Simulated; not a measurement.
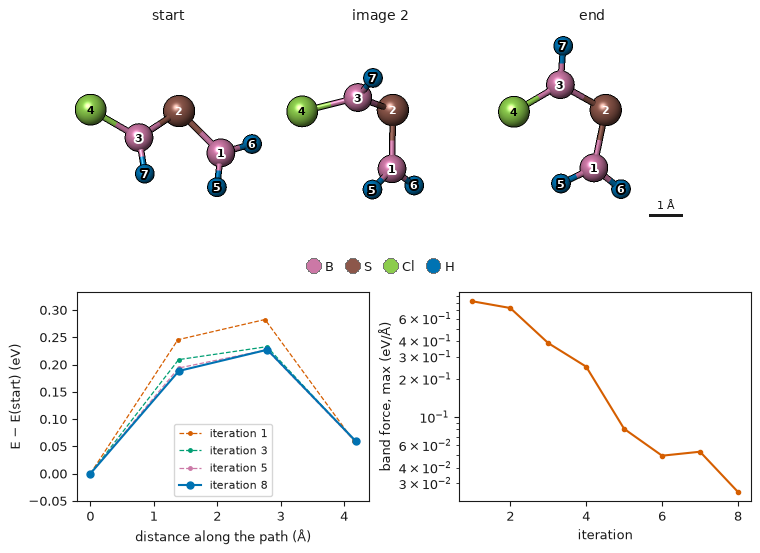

A search for the minimum-energy path of B2H3SCl by the nudged elastic band. Images are numbered from 0 (start) to 3 (end). The plot follows the band through its iterations. The picture is a ball-and-stick view, seen at a tilt.

All numbers below come from RKS PBE/6-31G*. Set-up: 2 movable images; no climbing image; force threshold 0.03 eV/Å; iteration limit 60; starting path by image-dependent pair potential.

Judge this run.

The run is converged, with reservations. The band converged in 8 iterations. The largest component of the band force went from 0.82 to 0.026 eV/Å. No image climbed, so unless symmetry puts the highest image on the saddle point, the true maximum along this path can be higher. So few images resolve the path coarsely. The first iteration put the highest image at 0.283 eV. Forward barrier 0.227 eV, backward barrier 0.168 eV, with image 2 at the top; the reaction energy is +0.059 eV.

The PBE/6-31G* path search behind this (7 atoms in its input) took 21 s (wall time) on one thread (processor not recorded). Command: `dft run input.yaml --threads 1 --pin off --max-ram 2048MiB --backend cpu --events-out ev --progress --plain --runs-dir out`. The program was a development build.
